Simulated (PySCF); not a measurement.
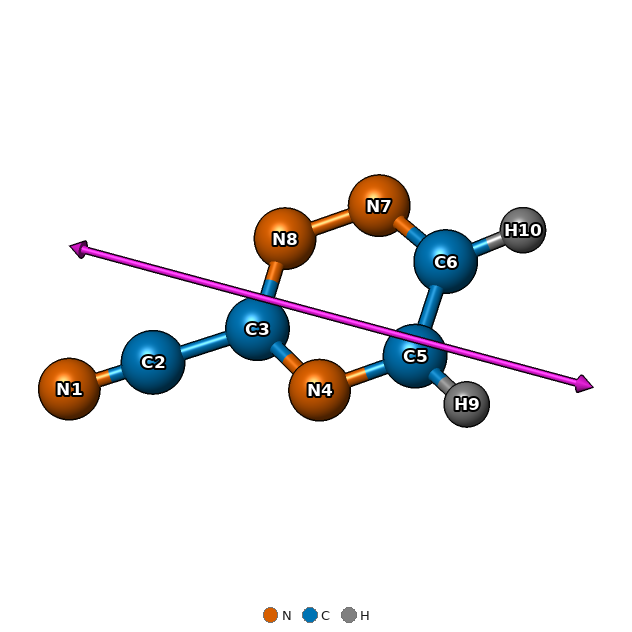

The double arrow shows the direction of the transition dipole to excited singlet state 4 (its length means nothing). Computed geometry: GFN2-xTB optimisation. No frequency run is at hand to confirm it as a minimum. Level of theory: TDDFT PBE0/def2-SVPD, vertical, gas phase, core orbitals frozen in the response (PySCF 2.14.0).

Question. How is the transition polarised?

Answer. In the molecular plane, at 37° to the long direction N1···C6.

Question. Where does the transition lie, and how strong is it?

Answer. 5.50 eV (225 nm), oscillator strength 0.075, mainly HOMO−1 → LUMO (weight 0.70); transition dipole 1.89 D.

Time and hardware: the TDDFT PBE0/def2-SVPD run behind this (10 atoms in its input) needed 18 s (wall time) on one thread of Arm Neoverse V1, with a peak memory of 0.76 GiB. The host was shared with other jobs, which can slow a run.
